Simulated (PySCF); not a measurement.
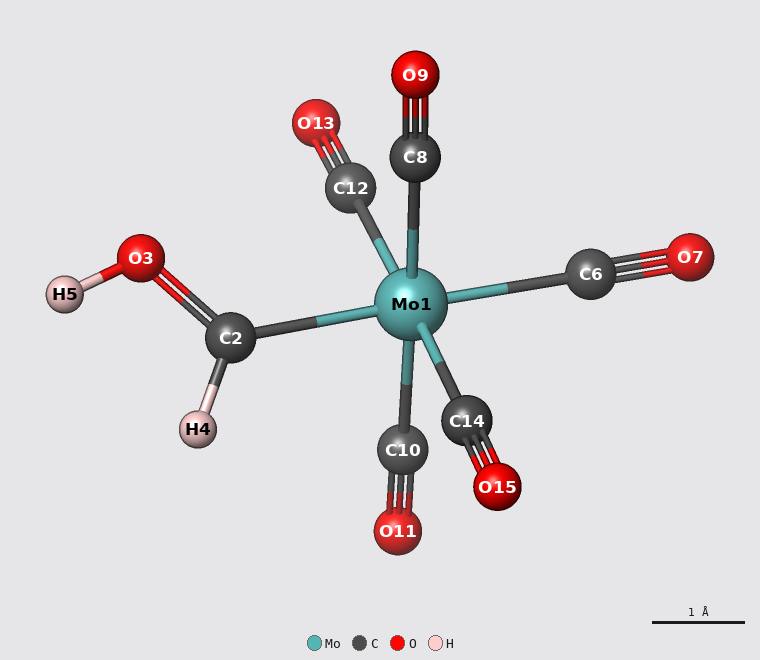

The atoms are numbered. The species is neutral and a spin singlet. The computed structure is the end point of a PBE0-D3(BJ)/def2-SVP optimisation. No frequency run is at hand to confirm it as a minimum.

> Describe the coordination of atom 3.

O3 has 2 neighbours (C2 at 1.31, H5 at 0.97 Å); the arrangement is bent.

> Describe the coordination of atom 14.

C14 has 2 neighbours (Mo1 at 2.04, O15 at 1.14 Å); the arrangement is linear.

> Describe the coordination of atom 8.

C8 has 2 neighbours (Mo1 at 2.05, O9 at 1.14 Å); the arrangement is linear.

> How are the neighbours of atom 2 arranged?

C2 has 3 neighbours (Mo1 at 2.09, O3 at 1.31, H4 at 1.11 Å); the arrangement is trigonal planar.

> What is the dihedral angle C10–Mo1–C2–O3?

129° in size, that is anticlinal.

Run time: the PBE0-D3(BJ)/def2-SVP geometry optimisation behind this (15 atoms in its input) took 3.1 min of wall time on one thread of Intel Xeon 6975P-C, with a peak memory of 1.1 GiB. The host was shared with other jobs, which can slow a run.
